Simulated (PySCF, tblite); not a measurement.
# C6H9BS: Lewis adducts, NMR shifts, part 4 of 4

tblite 0.8.0 and PySCF 2.14.0. Atoms count from 0.

## Step 23: Lewis adducts: wB97X-D3(BJ)/ma-def2-SVP

This step combines the energies above: geometries from PBE0-D3(BJ)/ma-def2-SVP, zero-point and thermal terms from GFN2-xTB.

Job settings and geometry (Å):

```
{"job": {"kind": "la", "atoms": [1], "partners": ["H-", "F-", "CO"], "geom": {"xc": "PBE0", "basis": "ma-def2-SVP", "d3": "d3bj", "grid": 1}, "level": {"xc": "wB97X", "basis": "ma-def2-SVP", "d3": "d3bj", "solvents": ["dichloromethane"]}}, "charge": 0, "multiplicity": 1}
C     -1.895331    -1.133766     0.170818
B     -1.040445     0.094349    -0.321354
C     -1.757937     1.264958    -1.092179
C      0.485474     0.120667    -0.063566
C      1.273647    -0.769286     0.652358
C      2.648309    -0.438250     0.679224
C      2.913209     0.715814    -0.023992
S      1.496167     1.381281    -0.701770
H     -1.973931    -1.830995    -0.685730
H     -1.462542    -1.706482     1.004103
H     -2.929591    -0.855148     0.427609
H     -2.372525     1.824021    -0.361817
H     -1.095626     1.991167    -1.586563
H     -2.472478     0.876665    -1.837436
H      0.855510    -1.646338     1.150263
H      3.416146    -1.019719     1.192198
H      3.880526     1.197338    -0.170444
```

Output (the driver's rows laid out field by field):

```text
Lewis adducts, wB97X-D3(BJ)/ma-def2-SVP // PBE0-D3(BJ)/ma-def2-SVP

row 1
  formula                 C6H10BS
  charge                  -1
  multiplicity            1
  smiles                  C[BH-](C)c1cccs1
  kept                    yes
  pieces                  1
  point_group             C1
  partner                 H-
  start_atom              1
  bound_to                1 B 1.254
  nearest                 1 B 1.254
  parent_bonds_kept       yes
  electronic              260.85
  enthalpy                245.77
  free_energy             211.67
  solution                dichloromethane 126.24
  partner_charge          -0.091

row 2
  formula                 C6H9BFS
  charge                  -1
  multiplicity            1
  smiles                  C[B-](C)(F)c1cccs1
  kept                    yes
  pieces                  1
  point_group             Cs
  partner                 F-
  start_atom              1
  bound_to                1 B 1.465
  nearest                 1 B 1.465
  parent_bonds_kept       yes
  electronic              263.7
  enthalpy                262.52
  free_energy             223.54
  solution                dichloromethane 105.84
  partner_charge          -0.484

row 3
  formula                 C7H9BOS
  charge                  0
  multiplicity            1
  smiles                  C[B-](C)(C#[O+])c1cccs1
  kept                    yes
  pieces                  1
  point_group             C1
  partner                 CO
  start_atom              1
  bound_to                1 B 1.576
  nearest                 1 B 1.576
  parent_bonds_kept       yes
  electronic              13.33
  enthalpy                5.47
  free_energy             -43.13
  solution                dichloromethane 7.52
  partner_charge          0.405
```

It took 15 min on 1 thread of Arm Neoverse V2, shared host.

Some single points behind these values are not shown above.

Energy given off on binding (kJ/mol, gas phase, 298 K for the thermal columns):

```tsv
partner	nearest atom	electronic	enthalpy	free energy
H-	B1, 1.25 Å	260.9	245.8	211.7
F-	B1, 1.47 Å	263.7	262.5	223.5
CO	B1, 1.58 Å	13.3	5.5	-43.1
```

Enthalpies in a continuum (kJ/mol, same sign): dichloromethane: H- 126.2, F- 105.8, CO 7.5.

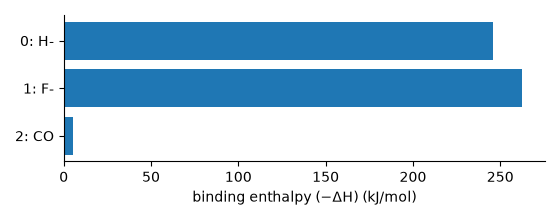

Energy given off on binding, as enthalpies.

## Step 24: NMR shifts: GIAO PBE0/pcSseg-1

Settings changed since step 23:

```diff
@@ -1,2 +1,2 @@
-{"job": {"kind": "la", "atoms": [1], "partners": ["H-", "F-", "CO"], "geom": {"xc": "PBE0", "basis": "ma-def2-SVP", "d3": "d3bj", "grid": 1}, "level": {"xc": "wB97X", "basis": "ma-def2-SVP", "d3": "d3bj", "solvents": ["dichloromethane"]}}, "charge": 0, "multiplicity": 1}
+{"job": {"kind": "nmr", "xc": "PBE0", "basis": "pcSseg-1", "pop": false}, "charge": 0, "multiplicity": 1}
 C     -1.895331    -1.133766     0.170818
```

Level: GIAO PBE0/pcSseg-1 NMR shielding, non-relativistic, gas phase.

Standard output:

```text
coarse grid: 14808 points
cycle   1  E = -656.4907196008  dE =  1.046e+00  |g| = 4.876e-01  |ddm| = 3.847e+00
cycle   2  E = -656.4577514863  dE =  3.297e-02  |g| = 5.946e-01  |ddm| = 1.058e+00
cycle   3  E = -656.5524268462  dE = -9.468e-02  |g| = 1.255e-01  |ddm| = 6.911e-01
cycle   4  E = -656.5566739103  dE = -4.247e-03  |g| = 3.432e-02  |ddm| = 1.566e-01
cycle   5  E = -656.5569421725  dE = -2.683e-04  |g| = 1.292e-02  |ddm| = 4.256e-02
cycle   6  E = -656.5569871969  dE = -4.502e-05  |g| = 4.426e-03  |ddm| = 2.085e-02
cycle   7  E = -656.5569922111  dE = -5.014e-06  |g| = 1.223e-03  |ddm| = 5.057e-03
final grid: 138552 points
cycle   8  E = -656.6037348488  dE = -2.970e-05  |g| = 9.828e-03  |ddm| = 3.404e-02
cycle   9  E = -656.6037132544  dE =  2.159e-05  |g| = 1.319e-02  |ddm| = 2.186e-02
cycle  10  E = -656.6037589885  dE = -4.573e-05  |g| = 1.653e-03  |ddm| = 1.498e-02
cycle  11  E = -656.6037597882  dE = -7.998e-07  |g| = 3.070e-04  |ddm| = 2.194e-03
cycle  12  E = -656.6037598096  dE = -2.135e-08  |g| = 1.085e-04  |ddm| = 3.366e-04
cycle  13  E = -656.6037598122  dE = -2.625e-09  |g| = 3.064e-05  |ddm| = 1.044e-04
cycle  14  E = -656.6037598125  dE = -2.415e-10  |g| = 1.089e-05  |ddm| = 4.207e-05
converged SCF energy = -656.6037598125

GIAO shielding tensors (ppm)
atom      isotropic    diamagn.    paramagn.     s11        s22        s33       span
  0 C      173.788     253.429     -79.641    156.279    178.289    186.797     30.518
  1 B       33.219     186.778    -153.560    -28.341      9.435    118.561    146.902
  2 C      171.561     253.120     -81.559    155.599    173.256    185.828     30.229
  3 C       29.527     258.764    -229.237    -43.089      0.163    131.507    174.596
  4 C       40.511     252.288    -211.777    -44.504     18.115    147.922    192.426
  5 C       50.606     254.910    -204.304    -32.260     37.894    146.185    178.444
  6 C       38.441     264.589    -226.148    -59.997     32.222    143.097    203.094
  7 S      240.741    1058.339    -817.598     97.034    215.618    409.571    312.537
  8 H       30.536      29.783       0.753     26.870     28.605     36.133      9.263
  9 H       29.789      32.265      -2.476     24.356     29.814     35.196     10.840
 10 H       30.191      29.701       0.490     25.787     29.598     35.188      9.401
 11 H       30.393      29.281       1.112     26.430     28.841     35.906      9.476
 12 H       29.930      31.171      -1.241     24.074     30.748     34.966     10.892
 13 H       30.185      29.112       1.073     25.949     29.280     35.326      9.377
 14 H       23.302      32.794      -9.492     19.538     23.483     26.885      7.347
 15 H       23.892      29.978      -6.086     20.652     24.391     26.631      5.979
 16 H       23.525      30.263      -6.739     20.773     23.366     26.435      5.662
```

Run time: 21 s. Hardware: 1 thread of Arm Neoverse V2, shared host; peak memory 1.1 GiB.

No reference compound was run at this level, so shieldings alone are listed. Atoms listed in one row are averaged.

```tsv
atoms	environment	σ (ppm)
C3	substituted aromatic carbon next to the ring sulfur	29.5
C6	aromatic CH next to the ring sulfur	38.4
C4	aromatic CH	40.5
C5	aromatic CH	50.6
C0, C2	methyl carbon bonded to B	172.7
H14	hydrogen on an aromatic CH	23.30
H16	hydrogen on an aromatic CH next to the ring sulfur	23.52
H15	hydrogen on an aromatic CH	23.89
H8, H9, H10, H11, H12, H13	hydrogen on a methyl carbon bonded to B	30.17
B1	boron bonded to 3 C	33.2
S7	aromatic ring sulfur	241
```

Ring of atoms C3, C4, C5, C6, S7: NICS(0) -11.6, NICS(1) -11.6, NICS(1)zz -27.9 ppm (means of both faces).

## Step 25: NMR shifts (C6H10BS−): GIAO PBE0/pcSseg-1

Job settings and geometry (Å):

```
{"job": {"kind": "nmr", "xc": "PBE0", "basis": "pcSseg-1", "pop": false}, "charge": -1, "multiplicity": 1}
C     -1.785912    -1.290522    -0.171822
B     -1.000744    -0.055800    -0.912035
C     -1.769625     1.374329    -0.644230
C      0.537546     0.019550    -0.380236
C      1.195503    -0.698439     0.600990
C      2.562278    -0.340748     0.809254
C      2.973559     0.671057    -0.021293
S      1.670648     1.163150    -1.044044
H     -1.306252    -2.273523    -0.341420
H     -1.851076    -1.147067     0.926254
H     -2.825766    -1.374600    -0.540896
H     -1.825823     1.611684     0.437059
H     -1.270517     2.232101    -1.133637
H     -2.809045     1.347066    -1.024895
H      0.687678    -1.483762     1.166834
H      3.217094    -0.816284     1.545576
H      3.957197     1.137632    -0.083667
H     -0.961267    -0.267622    -2.147600
```

Level: GIAO PBE0/pcSseg-1 NMR shielding, non-relativistic, gas phase.

Standard output:

```text
coarse grid: 15432 points
cycle   1  E = -657.0351603310  dE =  8.886e-01  |g| = 6.775e-01  |ddm| = 3.921e+00
cycle   2  E = -656.8915041499  dE =  1.437e-01  |g| = 9.859e-01  |ddm| = 2.412e+00
cycle   3  E = -657.1721593103  dE = -2.807e-01  |g| = 1.941e-01  |ddm| = 1.561e+00
cycle   4  E = -657.1816871751  dE = -9.528e-03  |g| = 5.436e-02  |ddm| = 2.330e-01
cycle   5  E = -657.1824091188  dE = -7.219e-04  |g| = 1.738e-02  |ddm| = 7.564e-02
cycle   6  E = -657.1824936981  dE = -8.458e-05  |g| = 4.251e-03  |ddm| = 2.947e-02
cycle   7  E = -657.1824974974  dE = -3.799e-06  |g| = 1.876e-03  |ddm| = 6.252e-03
final grid: 143928 points
cycle   8  E = -657.2325447811  dE = -3.851e-05  |g| = 9.820e-03  |ddm| = 3.685e-02
cycle   9  E = -657.2325226058  dE =  2.218e-05  |g| = 1.340e-02  |ddm| = 2.451e-02
cycle  10  E = -657.2325699628  dE = -4.736e-05  |g| = 1.518e-03  |ddm| = 1.529e-02
cycle  11  E = -657.2325705476  dE = -5.849e-07  |g| = 4.528e-04  |ddm| = 1.991e-03
cycle  12  E = -657.2325706007  dE = -5.309e-08  |g| = 1.090e-04  |ddm| = 5.792e-04
cycle  13  E = -657.2325706035  dE = -2.823e-09  |g| = 4.135e-05  |ddm| = 1.711e-04
cycle  14  E = -657.2325706040  dE = -4.352e-10  |g| = 6.705e-06  |ddm| = 4.242e-05
converged SCF energy = -657.2325706040

GIAO shielding tensors (ppm)
atom      isotropic    diamagn.    paramagn.     s11        s22        s33       span
  0 C      174.475     246.985     -72.509    168.737    170.504    184.185     15.448
  1 B      126.703     176.737     -50.035    120.913    127.451    131.744     10.831
  2 C      168.020     246.448     -78.428    152.617    169.376    182.067     29.450
  3 C       -9.872     254.907    -264.778   -118.826    -38.975    128.187    247.013
  4 C       60.616     250.513    -189.897    -23.363     61.421    143.790    167.154
  5 C       57.078     254.371    -197.293    -29.760     55.599    145.395    175.155
  6 C       60.215     263.753    -203.537    -33.091     72.818    140.919    174.010
  7 S      260.254    1057.783    -797.529    104.294    301.220    375.248    270.953
  8 H       31.253      31.020       0.233     27.299     29.521     36.940      9.641
  9 H       31.664      31.664       0.000     28.563     30.389     36.041      7.478
 10 H       31.599      30.325       1.274     27.550     29.610     37.636     10.086
 11 H       31.868      30.897       0.970     29.654     30.141     35.808      6.153
 12 H       31.363      30.547       0.815     26.623     30.992     36.473      9.850
 13 H       31.533      30.150       1.383     27.342     29.458     37.800     10.459
 14 H       24.751      33.639      -8.888     20.632     24.814     28.806      8.175
 15 H       24.840      31.029      -6.188     22.171     24.680     27.670      5.499
 16 H       24.807      31.606      -6.798     22.367     24.698     27.357      4.990
 17 H       28.936      28.592       0.344     26.062     29.483     31.263      5.201
```

It took 24 s on 1 thread of Arm Neoverse V2, shared host; peak memory 1.1 GiB.

No reference compound was run at this level, so shieldings alone are listed. Atoms listed in one row are averaged.

```tsv
atoms	environment	σ (ppm)
C3	carbon bonded to C, B, S	-9.9
C5	carbon bonded to 2 C, H	57.1
C6	carbon bonded to C, S, H	60.2
C4	carbon bonded to 2 C, H	60.6
C0, C2	carbon bonded to B, 3 H	171.2
H14	hydrogen on a carbon bonded to 2 C	24.75
H16	hydrogen on a carbon bonded to C, S	24.81
H15	hydrogen on a carbon bonded to 2 C	24.84
H17	hydrogen on a boron bonded to 3 C	28.94
H8, H9, H10, H11, H12, H13	hydrogen on a carbon bonded to B	31.55
B1	boron bonded to 3 C, H	126.7
S7	sulfur bonded to 2 C	260
```

Ring of atoms C3, C4, C5, C6, S7: NICS(0) -12.1, NICS(1) -11.2, NICS(1)zz -25.9 ppm (means of both faces).

## Step 26: NMR shifts (C6H9BFS−): GIAO PBE0/pcSseg-1

Job settings and geometry (Å):

```
{"job": {"kind": "nmr", "xc": "PBE0", "basis": "pcSseg-1", "pop": false}, "charge": -1, "multiplicity": 1}
C     -1.874498    -1.231725    -0.389687
B     -1.192853     0.139732     0.189459
C     -1.721160     1.468212    -0.608310
C      0.441857     0.040196     0.126586
C      1.355796     0.067431     1.159452
C      2.721008    -0.046876     0.757477
C      2.862439    -0.164506    -0.602671
S      1.311963    -0.132257    -1.364628
H     -1.616540    -1.410222    -1.450148
H     -1.545571    -2.118659     0.181928
H     -2.977447    -1.178784    -0.321878
H     -2.823065     1.546998    -0.549203
H     -1.295021     2.393499    -0.179612
H     -1.448234     1.446459    -1.679799
H      1.023126     0.169740     2.194808
H      3.568560    -0.042710     1.448950
H      3.779543    -0.265684    -1.183198
F     -1.533008     0.274080     1.607700
```

With the program's defaults for keys left out, this is: GIAO PBE0/pcSseg-1 NMR shielding, non-relativistic, gas phase.

Standard output:

```text
coarse grid: 15896 points
cycle   1  E = -756.2320132911  dE =  9.966e-01  |g| = 7.824e-01  |ddm| = 3.968e+00
cycle   2  E = -756.0967462028  dE =  1.353e-01  |g| = 1.130e+00  |ddm| = 2.624e+00
cycle   3  E = -756.3815719342  dE = -2.848e-01  |g| = 1.672e-01  |ddm| = 1.704e+00
cycle   4  E = -756.3879398765  dE = -6.368e-03  |g| = 6.647e-02  |ddm| = 2.176e-01
cycle   5  E = -756.3890179578  dE = -1.078e-03  |g| = 2.402e-02  |ddm| = 8.538e-02
cycle   6  E = -756.3891414211  dE = -1.235e-04  |g| = 4.967e-03  |ddm| = 2.894e-02
cycle   7  E = -756.3891464106  dE = -4.990e-06  |g| = 1.741e-03  |ddm| = 5.713e-03
final grid: 150160 points
cycle   8  E = -756.4478513218  dE = -5.211e-05  |g| = 1.044e-02  |ddm| = 3.906e-02
cycle   9  E = -756.4478265833  dE =  2.474e-05  |g| = 1.421e-02  |ddm| = 2.486e-02
cycle  10  E = -756.4478786428  dE = -5.206e-05  |g| = 1.835e-03  |ddm| = 1.584e-02
cycle  11  E = -756.4478794930  dE = -8.502e-07  |g| = 3.945e-04  |ddm| = 2.132e-03
cycle  12  E = -756.4478795302  dE = -3.720e-08  |g| = 1.515e-04  |ddm| = 5.546e-04
cycle  13  E = -756.4478795356  dE = -5.374e-09  |g| = 4.008e-05  |ddm| = 2.073e-04
cycle  14  E = -756.4478795360  dE = -3.720e-10  |g| = 1.248e-05  |ddm| = 4.370e-05
converged SCF energy = -756.4478795360

GIAO shielding tensors (ppm)
atom      isotropic    diamagn.    paramagn.     s11        s22        s33       span
  0 C      168.268     250.175     -81.907    154.604    166.701    183.500     28.896
  1 B      102.851     173.476     -70.625     89.277     98.396    120.880     31.603
  2 C      168.333     250.079     -81.746    154.685    166.813    183.500     28.816
  3 C       -4.014     259.078    -263.092   -113.594    -31.829    133.379    246.973
  4 C       58.780     249.614    -190.833    -25.787     56.775    145.353    171.139
  5 C       56.554     255.587    -199.033    -30.062     53.232    146.491    176.554
  6 C       60.355     263.903    -203.548    -31.291     72.271    140.085    171.376
  7 S      276.363    1058.737    -782.374    136.407    310.662    382.019    245.612
  8 H       31.851      31.674       0.177     28.143     31.409     36.000      7.857
  9 H       31.528      31.392       0.136     28.356     30.295     35.932      7.576
 10 H       31.612      30.324       1.288     28.557     28.999     37.281      8.723
 11 H       31.608      30.255       1.353     28.551     29.014     37.259      8.708
 12 H       31.523      31.238       0.286     28.364     30.251     35.956      7.592
 13 H       31.848      31.609       0.239     28.124     31.417     36.004      7.880
 14 H       24.289      32.895      -8.606     20.365     24.353     28.148      7.783
 15 H       24.766      30.835      -6.068     22.063     24.454     27.783      5.720
 16 H       24.808      31.976      -7.168     22.221     24.597     27.605      5.383
 17 F      388.781     471.213     -82.432    350.415    396.962    418.967     68.551
```

Run time: 29 s. Hardware: 1 thread of Arm Neoverse V2, shared host; peak memory 1.1 GiB.

No reference compound was run at this level, so shieldings alone are listed. Atoms listed in one row are averaged.

```tsv
atoms	environment	σ (ppm)
C3	carbon bonded to C, B, S	-4.0
C5	carbon bonded to 2 C, H	56.6
C4	carbon bonded to 2 C, H	58.8
C6	carbon bonded to C, S, H	60.4
C0, C2	carbon bonded to B, 3 H	168.3
H14	hydrogen on a carbon bonded to 2 C	24.29
H15	hydrogen on a carbon bonded to 2 C	24.77
H16	hydrogen on a carbon bonded to C, S	24.81
H8, H9, H10, H11, H12, H13	hydrogen on a carbon bonded to B	31.66
B1	boron bonded to 3 C, F	102.9
S7	sulfur bonded to 2 C	276
F17	fluorine bonded to B	388.8
```

Ring of atoms C3, C4, C5, C6, S7: NICS(0) -12.5, NICS(1) -11.4, NICS(1)zz -26.7 ppm (means of both faces).

## Step 27: Spectra of the species

Job settings and geometry (Å):

```
{"job": {"kind": "la", "atoms": [1], "partners": ["H-", "F-", "CO"], "geom": {"xc": "PBE0", "basis": "ma-def2-SVP", "d3": "d3bj", "grid": 1}, "level": {"xc": "wB97X", "basis": "ma-def2-SVP", "d3": "d3bj", "solvents": ["dichloromethane"]}, "spectra": true}, "charge": 0, "multiplicity": 1}
C     -1.895331    -1.133766     0.170818
B     -1.040445     0.094349    -0.321354
C     -1.757937     1.264958    -1.092179
C      0.485474     0.120667    -0.063566
C      1.273647    -0.769286     0.652358
C      2.648309    -0.438250     0.679224
C      2.913209     0.715814    -0.023992
S      1.496167     1.381281    -0.701770
H     -1.973931    -1.830995    -0.685730
H     -1.462542    -1.706482     1.004103
H     -2.929591    -0.855148     0.427609
H     -2.372525     1.824021    -0.361817
H     -1.095626     1.991167    -1.586563
H     -2.472478     0.876665    -1.837436
H      0.855510    -1.646338     1.150263
H      3.416146    -1.019719     1.192198
H      3.880526     1.197338    -0.170444
```

Standard output:

```text
nmr CB(C)c1cccs1 +0: GIAO PBE0/pcSseg-1 NMR shielding, non-relativistic, gas phase
nmr C[BH-](C)c1cccs1 -1: GIAO PBE0/pcSseg-1 NMR shielding, non-relativistic, gas phase
nmr C[B-](C)(F)c1cccs1 -1: GIAO PBE0/pcSseg-1 NMR shielding, non-relativistic, gas phase
```

Run time: 74 s. Hardware: 1 thread of Arm Neoverse V2, shared host; peak memory 1.1 GiB.

This step only lists the spectra that were run on the species above.

## Step 28: Outcome

This closing draws on all 4 parts.

```
                                                                  quantity                                                                                    value
                                 strongest single infrared mode (GFN2-xTB)                                                                    1222 cm⁻¹, 198 km/mol
                                              zero-point energy (GFN2-xTB)                                                                            82.9 kcal/mol
                                                               point group                                                                                       C1
                                      rotational constants (main isotopes)                                                                     3.21, 1.29, 0.93 GHz
potential on the surface of density 0.002 e/bohr³, 1st and 99th percentile                                                                       -0.56 V and 1.08 V
                     binding enthalpy (−ΔH), H- (wB97X-D3(BJ)/ma-def2-SVP)                                                                             245.8 kJ/mol
                     binding enthalpy (−ΔH), F- (wB97X-D3(BJ)/ma-def2-SVP)                                                                             262.5 kJ/mol
                     binding enthalpy (−ΔH), CO (wB97X-D3(BJ)/ma-def2-SVP)                                                                               5.5 kJ/mol
    shieldings of C, H (PBE0/pcSseg-1, a mean where the table joins atoms)  C3 29.5, C6 38.4, C4 40.5, C5 50.6, C0 172.7, H14 23.3, H16 23.5, H15 23.9 ppm and more
```

In words: No mode is imaginary among the 45: a minimum at this level. The strongest single mode, at 1222 cm⁻¹, is spread over many atoms; the largest shares are those of B1, H15. Unscaled tight-binding wavenumbers are off by several per cent, some by more. Its intensities can rank the bands wrongly. Relaxing lowered the energy by 0.068 eV in 7 steps; the close pair that moved most is C6–H16, from 1.073 to 1.090 Å (PBE0/ma-def2-SVP). No frequency check was run at this level, so the end point may be a saddle. At wB97X-D3(BJ)/ma-def2-SVP the binding enthalpy (−ΔH) runs from 5.5 kJ/mol (CO) to 262.5 kJ/mol (F-). At PBE0/pcSseg-1: The largest span, 313 ppm, is at S7, where the paramagnetic term is -818 ppm. NICS(1)zz of -28 ppm above the planar ring from C3 marks a diatropic (aromatic) ring current.
